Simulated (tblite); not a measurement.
```xyz
14
charge 1, multiplicity 1
C    -1.6712    0.1875    0.7334
C    -1.0543   -0.6782   -0.3525
Si    0.4918    0.0070   -1.1480
P     0.5847   -0.7248   -3.2208
H    -1.9834    1.1624    0.3411
H    -0.9914    0.3661    1.5612
H    -2.5711   -0.2946    1.1370
H    -0.7965   -1.6514    0.1008
H    -1.7931   -0.8757   -1.1192
H     1.6868   -0.4159   -0.3945
H     0.4215    1.4932   -1.1552
H     1.7096   -0.2621   -3.9145
H    -0.5393   -0.3598   -3.9771
H     0.6543   -2.1410   -3.2892
```

Geometry: a distorted geometry made from a computed force field or distance geometry start structure, not a minimum.

Work out the structure from the coordinates.

Formula C2H10PSi(+). As SMILES it reads `CC[SiH2][PH3+]`. It has no ring. Among its groups: Si–H bond. Coordination: 2 C tetrahedral; 1 Si tetrahedral; 1 P tetrahedral.

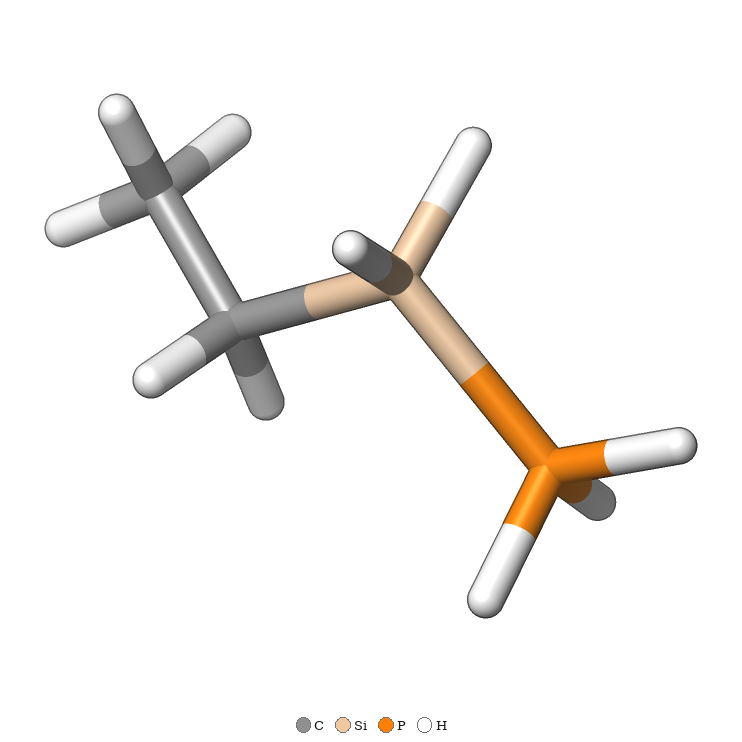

Timing: the GFN2-xTB geometry optimisation behind this (14 atoms in its input) took 0.25 s of wall time on one thread of Arm Neoverse V2, with a peak memory of 0.18 GiB. The host was shared, so the time is rough.
